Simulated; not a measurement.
# An F vacancy in rutile ZnF2, 71 atoms, charge +1

How high is the barrier for this jump? The start is relaxed, a band joins it to the far end, and PBEsol and HSE06 are the levels used.

Program: an electronic-structure code, PAW, plane waves. These are calculated values, not measurements.

## (1) Starting point

71 atoms (24 Zn, 47 F); a = 9.434 Å, b = 9.434 Å, c = 9.386 Å, α = 90.00°, β = 90.00°, γ = 90.00°. All atoms were shaken off their sites by about 0.02 Å along each axis; atoms next to an added one may be pushed further to make room. Defect site 1: (0.598, 0.402, 0.500).

Plan of the steps: (2) PBEsol relaxation at the single k point (¼, ¼, ¼), on 1 × NVIDIA GB200 with 8 threads of Arm Neoverse-V2; (3) HSE06 single point at the single k point (¼, ¼, ¼), on 1 × NVIDIA GB200 with 8 threads of Arm Neoverse-V2; (4) PBEsol band at the single k point (¼, ¼, ¼), on 1 × NVIDIA GB200 with 8 threads of Arm Neoverse-V2; (5) HSE06 single point at the single k point (¼, ¼, ¼), on 1 × NVIDIA GB200 with 8 threads of Arm Neoverse-V2.

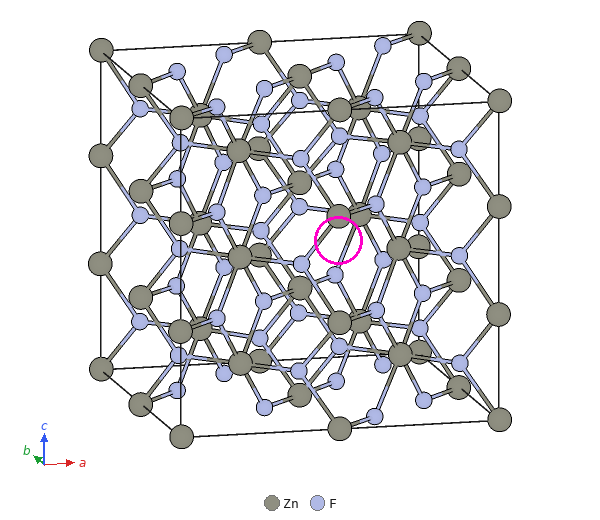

Start, viewed slightly off an axis; zinc grey, fluorine light blue. Rings mark the defect. Atoms on faces are repeated.

## (2) Relaxing the atoms with PBEsol

The input, in.yaml:

```yaml
crystal:
  lattice:
    - [9.434236, 0.000000, 0.000000]
    - [0.000000, 9.434236, 0.000000]
    - [0.000000, 0.000000, 9.385863]
  atoms:
    - { symbol: Zn, position: [0.001986, 0.997574, 0.002515] }
    - { symbol: Zn, position: [0.998918, 0.999464, 0.332407] }
    - { symbol: Zn, position: [0.001387, 0.001326, 0.670408] }
    - { symbol: Zn, position: [0.999218, 0.496557, 0.997846] }
    - { symbol: Zn, position: [0.999691, 0.496853, 0.333693] }
    - { symbol: Zn, position: [0.002074, 0.503854, 0.665077] }
    - { symbol: Zn, position: [0.500410, 0.001337, 0.000177] }
    - { symbol: Zn, position: [0.499674, 0.001406, 0.332712] }
    - { symbol: Zn, position: [0.496185, 0.997957, 0.667446] }
    - { symbol: Zn, position: [0.499267, 0.498102, 0.000347] }
    - { symbol: Zn, position: [0.501067, 0.500451, 0.335523] }
    - { symbol: Zn, position: [0.500584, 0.502712, 0.665234] }
    - { symbol: Zn, position: [0.250701, 0.249425, 0.165849] }
    - { symbol: Zn, position: [0.249601, 0.251193, 0.499169] }
    - { symbol: Zn, position: [0.246306, 0.253899, 0.832466] }
    - { symbol: Zn, position: [0.250076, 0.749486, 0.168952] }
    - { symbol: Zn, position: [0.248582, 0.748842, 0.499550] }
    - { symbol: Zn, position: [0.251498, 0.753263, 0.836881] }
    - { symbol: Zn, position: [0.753832, 0.252298, 0.166379] }
    - { symbol: Zn, position: [0.748934, 0.252623, 0.499183] }
    - { symbol: Zn, position: [0.751856, 0.251162, 0.832186] }
    - { symbol: Zn, position: [0.751357, 0.750576, 0.164930] }
    - { symbol: Zn, position: [0.750855, 0.749671, 0.500048] }
    - { symbol: Zn, position: [0.749116, 0.750346, 0.833946] }
    - { symbol: F, position: [0.151392, 0.153550, 0.995735] }
    - { symbol: F, position: [0.151920, 0.151537, 0.333501] }
    - { symbol: F, position: [0.151922, 0.153375, 0.665826] }
    - { symbol: F, position: [0.152323, 0.649651, 0.001422] }
    - { symbol: F, position: [0.149017, 0.647672, 0.329905] }
    - { symbol: F, position: [0.152458, 0.647729, 0.665229] }
    - { symbol: F, position: [0.648318, 0.152762, 0.998695] }
    - { symbol: F, position: [0.652030, 0.148388, 0.332066] }
    - { symbol: F, position: [0.652138, 0.153290, 0.664233] }
    - { symbol: F, position: [0.653800, 0.655300, 0.002089] }
    - { symbol: F, position: [0.649045, 0.651641, 0.336716] }
    - { symbol: F, position: [0.651760, 0.654071, 0.666892] }
    - { symbol: F, position: [0.351094, 0.348814, 0.001132] }
    - { symbol: F, position: [0.347366, 0.344212, 0.335722] }
    - { symbol: F, position: [0.345931, 0.348846, 0.666715] }
    - { symbol: F, position: [0.350586, 0.849829, 0.001644] }
    - { symbol: F, position: [0.350602, 0.850597, 0.334526] }
    - { symbol: F, position: [0.345979, 0.845145, 0.664542] }
    - { symbol: F, position: [0.851717, 0.347966, 0.996929] }
    - { symbol: F, position: [0.847529, 0.347149, 0.333038] }
    - { symbol: F, position: [0.848466, 0.348441, 0.666150] }
    - { symbol: F, position: [0.849675, 0.849748, 0.002340] }
    - { symbol: F, position: [0.849968, 0.849043, 0.331541] }
    - { symbol: F, position: [0.846242, 0.851101, 0.664518] }
    - { symbol: F, position: [0.094778, 0.403630, 0.166614] }
    - { symbol: F, position: [0.097834, 0.403120, 0.501250] }
    - { symbol: F, position: [0.099900, 0.400187, 0.833868] }
    - { symbol: F, position: [0.098317, 0.900673, 0.166876] }
    - { symbol: F, position: [0.099402, 0.899023, 0.500459] }
    - { symbol: F, position: [0.099703, 0.901610, 0.834327] }
    - { symbol: F, position: [0.600142, 0.404581, 0.167746] }
    - { symbol: F, position: [0.600802, 0.402013, 0.827696] }
    - { symbol: F, position: [0.596885, 0.899717, 0.167566] }
    - { symbol: F, position: [0.599856, 0.900922, 0.500445] }
    - { symbol: F, position: [0.600486, 0.898391, 0.833894] }
    - { symbol: F, position: [0.396208, 0.098766, 0.166418] }
    - { symbol: F, position: [0.403257, 0.093796, 0.502164] }
    - { symbol: F, position: [0.402164, 0.098168, 0.831988] }
    - { symbol: F, position: [0.399240, 0.599140, 0.162736] }
    - { symbol: F, position: [0.403354, 0.599530, 0.499811] }
    - { symbol: F, position: [0.403797, 0.595228, 0.834873] }
    - { symbol: F, position: [0.902315, 0.098761, 0.163700] }
    - { symbol: F, position: [0.901628, 0.102071, 0.500111] }
    - { symbol: F, position: [0.898609, 0.095536, 0.835427] }
    - { symbol: F, position: [0.902649, 0.599719, 0.166941] }
    - { symbol: F, position: [0.903015, 0.596693, 0.499046] }
    - { symbol: F, position: [0.904046, 0.601857, 0.831805] }
  symmetry: { detect: false }
kpoints:
  mp_grid: { grid: [1, 1, 1], shift: [0.25, 0.25, 0.25] }
hamiltonian:
  xc: pbesol
total_charge: 1
scf:
  occupations: { method: fermi_dirac, width: 0.01 }
relax:
  f_tol: 0.03
  max_steps: 80
  escape_saddle: false
  adjacent_minimum: "off"
output:
  forces: true
  eigenvalues: true
  populations: true
  charged_corrections: { epsilon: 9 }
```

Command:

```sh
$ dft run in.yaml --threads 8 --pin off --max-ram 118750MiB --runs-dir r --events-out ev --progress --plain --backend cuda --devices 0, --max-vram 170GiB
```

The program printed:

```text
Pseudopotentials: kind: paw
Functional definition: PBEsol
  exchange = pbesol_x
  correlation = pbesol_c
Crystal: 71 atoms, lattice volume = 835.387 Å³
Basis set: ecut = 420 eV, 16327 PW (Γ), exchange–correlation on 128×128×128 points (8 copies of the dense FFT grid, shifted against one another)
Bands: 379, of which v1, the nominal top of the filled ones, is band 308 counted from 1 (307 counted from 0)
Symmetry: 1 space group operations
k-points: 1
Non-local potential: Zn, projectors of the file, l = 0: 2, l = 1: 2, l = 2: 3, l = 3: 1
Non-local potential: F, projectors of the file, l = 0: 2, l = 1: 2, l = 2: 1
PAW form: soft (Blöchl's): semilocal exchange-correlation on the pseudo side does not see the compensation charge
PAW frozen core: Zn, regenerated for the run's functional, and the local potential with it (the file was generated under x = pbe(κ = 0.804, μ = 0.2195149727645171), c = pbe(β = 0.06672455060314922))
PAW frozen core: F, regenerated for the run's functional, and the local potential with it (the file was generated under x = pbe(κ = 0.804, μ = 0.2195149727645171), c = pbe(β = 0.06672455060314922))
PAW one-centre angular grid: Zn, 590 points (default); XC on 64 Gauss nodes
PAW one-centre angular grid: F, 110 points (default); XC on 64 Gauss nodes
Initial density: superposition of atomic densities (neutral atoms scaled as one to the charged cell's electrons: chi_scale 0, normalization atom), corrected by the library's trained network
Initial wavefunctions: pseudopotential atomic-orbital guess
Functional: x = pbesol(κ = 0.804, μ = 0.12345679012345678), c = pbesol(β = 0.046)
SCF iter   1: F=—  HF=-116397.524482 eV  |F-HF|=—  |Δ(HF+E_count)|=         —  Δρ=1.21e-2  dr2=1.22e0  ethr=1.77e-3  ⟨swp⟩=6.0  Hψ=1540  notcnv=0  defer=7
preconditioner: auto → Resta (q_TF=auto, 2.593 Å⁻¹)  ε∞=5.1  [insulator: Δε(μ)=3.128 eV  Ē_g=15.820 eV  σ=0.010 eV  W_gap=1.00  n_scr=250 (ndim 8)  ℏωp=31.9 eV  f_vac=0.122  D(μ)=0.00/eV (n_scr^D=0)  ε∞_Penn≈5.1]
SCF iter   2: F=—  HF=-116397.218984 eV  |F-HF|=—  |Δ(HF+E_count)|=   3.05e-1  Δρ=2.66e-3  dr2=2.64e-1  ethr=1.99e-4  ⟨swp⟩=3.0  Hψ=748  notcnv=0  defer=67
SCF iter   3: F=—  HF=-116397.169679 eV  |F-HF|=—  |Δ(HF+E_count)|=   4.93e-2  Δρ=1.62e-3  dr2=1.12e-1  ethr=4.28e-5  ⟨swp⟩=3.0  Hψ=576  notcnv=0  defer=67
SCF iter   4: F=—  HF=-116397.149281 eV  |F-HF|=—  |Δ(HF+E_count)|=   2.04e-2  Δρ=1.53e-3  dr2=1.30e-2  ethr=1.81e-5  ⟨swp⟩=4.0  Hψ=582  notcnv=0  defer=67
SCF iter   5: F=—  HF=-116397.143953 eV  |F-HF|=—  |Δ(HF+E_count)|=   5.33e-3  Δρ=3.53e-4  dr2=1.38e-3  ethr=2.10e-6  ⟨swp⟩=2.0  Hψ=701  notcnv=0  defer=67
SCF iter   6: F=—  HF=-116397.144520 eV  |F-HF|=—  |Δ(HF+E_count)|=   5.66e-4  Δρ=1.38e-4  dr2=2.00e-4  ethr=2.25e-7  ⟨swp⟩=2.0  Hψ=624  notcnv=0  defer=67
SCF iter   7: F=—  HF=-116397.144797 eV  |F-HF|=—  |Δ(HF+E_count)|=   2.77e-4  Δρ=1.52e-4  dr2=1.24e-4  ethr=3.24e-8  ⟨swp⟩=2.0  Hψ=623  notcnv=0  defer=67
SCF iter   8: F=-116397.144788 eV  HF=-116397.144783 eV  |F-HF|=5.13e-6  |Δ(HF+E_count)|=   1.42e-5  Δρ=2.78e-5  dr2=5.07e-6  ethr=3.65e-9  ⟨swp⟩=10.0  Hψ=2286  notcnv=0
SCF 1 converged in 8 iterations: F = -116397.144788 eV  dr2 = 5.07e-6
relax step   1: F+E_penalty+E_count = -116397.14478775 eV  Δ(F+E_penalty+E_count) = +0.000e0 eV  max|allowed force component| = 1.426e0 eV/Å  Δτ_max = 0.0000 Å  (8 SCF iters, dr2 threshold 2.25e-5 eV, accepted)
[... 12 lines left out ...]
relax step   2: F+E_penalty+E_count = -116397.89196952 eV  Δ(F+E_penalty+E_count) = -7.472e-1 eV  max|allowed force component| = 7.601e-1 eV/Å  Δτ_max = 0.1083 Å  (7 SCF iters, dr2 threshold 1.00e-4 eV, accepted)
[... 6 lines left out ...]
relax step   3: F+E_penalty+E_count = -116398.33414666 eV  Δ(F+E_penalty+E_count) = -4.422e-1 eV  max|allowed force component| = 1.512e-1 eV/Å  Δτ_max = 0.1629 Å  (7 SCF iters, dr2 threshold 3.61e-5 eV, accepted)
[... 9 lines left out ...]
relax step   4: F+E_penalty+E_count = -116398.34627930 eV  Δ(F+E_penalty+E_count) = -1.213e-2 eV  max|allowed force component| = 1.292e-2 eV/Å  Δτ_max = 0.0276 Å  (7 SCF iters, dr2 threshold 1.43e-6 eV, accepted)
[... 6 lines left out ...]
relax step   5: F+E_penalty+E_count = -116398.34627944 eV  Δ(F+E_penalty+E_count) = -1.339e-7 eV  max|allowed force component| = 1.291e-2 eV/Å  Δτ_max = 0.0000 Å  (3 SCF iters, accepted)
SCF converged after 3 iterations
Free energy (F): -116398.346279 eV
Harris-Foulkes:  -116398.346279 eV  (|F-HF|=5.02e-8)
Internal energy: -116398.346279 eV  (E = F + TS)
E sigma→0 (E₀):  -116398.346279 eV
Fermi energy:    5.419418 eV
--- Per-component energies (eV) ---
  E_band       = -1357.010780
  E_kinetic    = 12800.786917
  E_local      = -69619.108901  (includes V_loc(G=0)·N_el)
  E_nonlocal   = 18487.886201
  E_hartree    = 27943.251432
  E_xc         = -6877.612880
  E_vxc        = -5934.538323  (∫ρ·V_xc dr)
  E_paw        = -52306.698576  (= ΣΔE_a)
  E_vpaw       = -12978.634517  (= ΣTr[D̂ρ^β])
  E_aug_tail   = 0.086202  (compensation charges beyond the density's cutoff)
  E_ewald      = -46848.067997
  E_core_change = 21.131322  (= ΣΔE_core)
  E_smearing   = -0.000000  (= −TS)
  E_closure    = -0.000000  (closes the sum)
  E_deformation_potential = 11.850482  (in the stress; not in F)
  Σ components = -116398.346279   (vs F -116398.346279, Δ=0.00e0)
--- Forces (eV/Å), atoms counted from 1 ---
  atom   1  Zn    -0.00139348     0.00051373    -0.00071353
  atom   2  Zn    -0.00361127     0.00392877    -0.00043001
  atom   3  Zn    -0.00276974     0.00391086     0.00064020
  atom   4  Zn     0.00285236    -0.00315010     0.00164710
  atom   5  Zn     0.00194312     0.00065641    -0.00097927
  atom   6  Zn     0.00470167    -0.00207291    -0.00084738
  atom   7  Zn     0.00430593    -0.00587386    -0.00072463
  atom   8  Zn    -0.00015043    -0.00466325     0.00141241
  atom   9  Zn     0.00358613    -0.00662437    -0.00002838
  atom  10  Zn    -0.00194205     0.00305636    -0.00374651
  atom  11  Zn    -0.00838828     0.01290802     0.00167494
  atom  12  Zn    -0.00863518     0.00876600     0.00099975
  atom  13  Zn    -0.00359627    -0.00631112     0.00029066
  atom  14  Zn    -0.00699141    -0.00880789     0.00256486
  atom  15  Zn    -0.00490506    -0.00870534    -0.00008970
  atom  16  Zn    -0.00649588     0.00602978    -0.00287386
  atom  17  Zn    -0.00595569     0.01033383     0.00077562
  atom  18  Zn    -0.00429960     0.00672618     0.00176980
  atom  19  Zn     0.00021130    -0.00507971     0.00097705
  atom  20  Zn    -0.00131824    -0.00331789    -0.00121301
  atom  21  Zn     0.00004573    -0.00464876     0.00062831
  atom  22  Zn     0.00762481     0.00678640     0.00283263
  atom  23  Zn     0.00465348     0.00659190    -0.00024950
  atom  24  Zn     0.00578509     0.00728077     0.00011669
  atom  25  F     -0.00003492     0.00013891     0.00091487
  atom  26  F      0.00259883     0.00441864    -0.00086881
  atom  27  F      0.00195130     0.00484468     0.00137300
  atom  28  F     -0.00140048    -0.00246977    -0.00182884
  atom  29  F      0.00543630    -0.00493560    -0.00110108
  atom  30  F      0.00440936    -0.00247718     0.00136974
  atom  31  F      0.00224358    -0.00086608     0.00075855
  atom  32  F     -0.00233530     0.00450378     0.00407408
  atom  33  F     -0.00656969    -0.00084697     0.00045493
  atom  34  F     -0.00119892    -0.00082215     0.00039247
  atom  35  F      0.00226655    -0.00408160    -0.00033228
  atom  36  F     -0.00275053    -0.00325763    -0.00216490
  atom  37  F     -0.00134468     0.00295586     0.00073231
  atom  38  F      0.00427516    -0.00095000    -0.00187979
  atom  39  F      0.00505699     0.00352977    -0.00133878
  atom  40  F      0.00106581     0.00044077    -0.00024839
  atom  41  F      0.00240284    -0.00499698    -0.00247266
  atom  42  F      0.00388483    -0.00429056     0.00006545
  atom  43  F      0.00025361     0.00102718     0.00099684
  atom  44  F      0.00170107     0.00715331     0.00181685
  atom  45  F     -0.00062373     0.00495509    -0.00483303
  atom  46  F     -0.00090683     0.00070636    -0.00079100
  atom  47  F     -0.00535413    -0.00450411    -0.00049057
  atom  48  F     -0.00543110    -0.00384160     0.00212853
  atom  49  F      0.00009661    -0.00077157    -0.00138611
  atom  50  F      0.00201830    -0.00046086     0.00174225
  atom  51  F     -0.00020929    -0.00238463     0.00103363
  atom  52  F     -0.00172004    -0.00052433     0.00288620
  atom  53  F      0.00112373     0.00184552    -0.00085130
  atom  54  F     -0.00159822     0.00235702    -0.00321458
  atom  55  F     -0.00033859    -0.00173630    -0.00394909
  atom  56  F      0.00106538    -0.00058113     0.00344565
  atom  57  F      0.00177059     0.00037870    -0.00115037
  atom  58  F     -0.00081610    -0.00188947    -0.00073595
  atom  59  F     -0.00106337     0.00038610     0.00159797
  atom  60  F      0.00151925     0.00071103     0.00208748
  atom  61  F     -0.00044088    -0.00150831    -0.00202593
  atom  62  F     -0.00175940     0.00106171    -0.00093736
  atom  63  F      0.00546944    -0.00577308     0.00035877
  atom  64  F      0.00913478    -0.00942597    -0.00030798
  atom  65  F      0.00346160    -0.00346097    -0.00065423
  atom  66  F     -0.00469946     0.00341767    -0.00125349
  atom  67  F      0.00261189    -0.00221724     0.00047094
  atom  68  F     -0.00242867     0.00649675     0.00074866
  atom  69  F      0.00061404     0.00120075     0.00153543
  atom  70  F      0.00186916    -0.00268673     0.00036860
  atom  71  F     -0.00053201     0.00099001    -0.00096627
  max |Σ_I F_I| component: 7.40e-6 eV/Å
--- Charged-cell corrections in eV (Makov–Payne, q = +1.000 e, ε = 9.000) ---
  F (periodic)     = -116398.346279  (uncorrected; the corrections below are reported, never added to it)
  E_corr1          = +0.241000  (monopole, q²α_M/2εL)
  F Makov-Payne    = -116398.105279  (F + E_corr1; no measured alignment; for a localised charge, not one spread in a band: unchecked)
--- Band table (eV) ---
  k-point 0: bands = [... 296 lower levels ..., "3.0888", "3.1017", "3.1276", "3.1610", "3.1776", "3.1994", "3.2445", "3.2642", "3.3432", "3.3642", "3.4000", "3.4572", "7.3816", "8.5110", "8.7601", "8.8980", "9.6061", "9.8044", "9.8582", "10.3208", "10.4446", "10.5228", "10.6791", "10.7484", ... 59 higher levels ...]
--- Relaxed structure (5 steps of the walk, 5 accepted, 0 SCFs on fresh bases) ---
  F+E_penalty+E_count = -116398.34627944 eV   max|allowed force component| = 1.291e-2 eV/Å
  atoms:
    - { symbol: Zn, position: [-0.005776312072068883, 1.0059561935117474, -0.0001449821194233393] }
    - { symbol: Zn, position: [1.005269931324484, 0.9948823131862913, 0.33128105807900876] }
[... 8 atoms left out ...]
    - { symbol: Zn, position: [0.4866515462069941, 0.5134477973533362, 0.31864554698562825] }
    - { symbol: Zn, position: [0.48672769143685857, 0.5135243462039562, 0.6811307258767032] }
[... 7 atoms left out ...]
    - { symbol: Zn, position: [0.766556448000419, 0.2337297157923304, 0.4998211569500807] }
[... 12 atoms left out ...]
    - { symbol: F, position: [0.6480270816300462, 0.1605308247096981, 0.6592897963848897] }
[... 1 atom left out ...]
    - { symbol: F, position: [0.6507063271639606, 0.6442083508264267, 0.3361571025507864] }
[... 2 atoms left out ...]
    - { symbol: F, position: [0.35605215583319383, 0.3493389987416855, 0.3360401377540742] }
[... 5 atoms left out ...]
    - { symbol: F, position: [0.839850652780627, 0.3521455484420732, 0.3403196087368084] }
    - { symbol: F, position: [0.8400215848426498, 0.35214065850807974, 0.6594160745884893] }
[... 18 atoms left out ...]
    - { symbol: F, position: [0.41217941866258906, 0.5879335290716451, 0.4999119444847904] }
[... 7 atoms left out; the next input holds them all, rounded ...]
--- Löwdin populations: 71 sites ---
  site symbol       q [e]
     0     Zn     10.4584
     1     Zn     10.4568
[... 8 atoms left out ...]
    10     Zn     10.4562
    11     Zn     10.4562
[... 7 atoms left out ...]
    19     Zn     10.4560
[... 12 atoms left out ...]
    32      F      7.6979
[... 1 atom left out ...]
    34      F      7.6997
[... 2 atoms left out ...]
    37      F      7.6997
[... 5 atoms left out ...]
    43      F      7.6979
    44      F      7.6980
[... 18 atoms left out ...]
    63      F      7.6890
[... 7 atoms left out ...]
  spilling = 0.004979 (of n_electrons = 616.000000)
```

Run time: 3.5 s. Hardware: 1 × NVIDIA GB200 with 8 threads of Arm Neoverse-V2, shared host; peak host memory 1.8 GiB.

The walk:

```
accepted step  energy change (eV)  largest force component (eV/Å)  SCF cycles
            1               0.000                           1.426           8
            2              -0.747                           0.760           7
            3              -1.189                           0.151           7
            4              -1.202                           0.013           7
            5              -1.202                           0.013           3
```

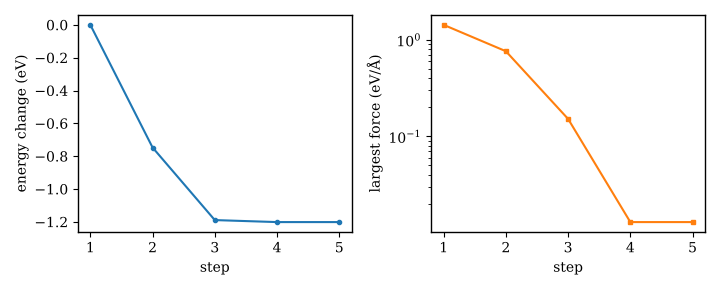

Energy and largest force component along the relaxation.

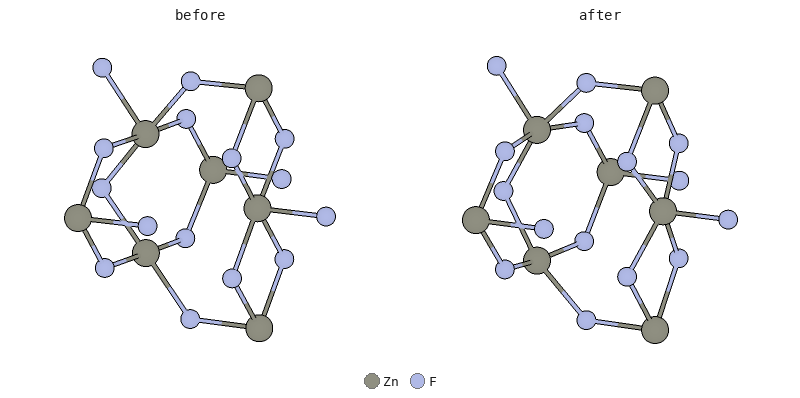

Close-up of the defect before (left) and after (right) the relaxation.

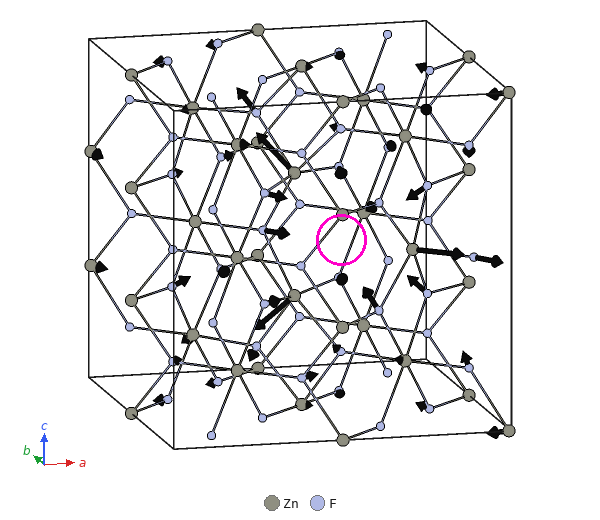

The relaxed cell; black arrows show the larger shifts of the atoms, drawn 7 times longer.

Neighbours of the vacant site, before and after:

```
atom  before (Å)  after (Å)  own shift (Å)
Zn20       2.002      2.246          0.244
Zn12       2.038      2.259          0.223
Zn11       2.021      2.260          0.242
 F64       2.617      2.481          0.137
 F33       2.853      2.765          0.091
 F45       2.875      2.769          0.108
 F44       2.874      2.769          0.110
 F32       2.909      2.770          0.141
```

Spacing of the frontier levels at the single k point (¼, ¼, ¼): 3.92 eV (3.457 to 7.382 eV). This point lies off Γ, so the spacing can exceed the gap by much.

(Continued in part 2 of 2.)
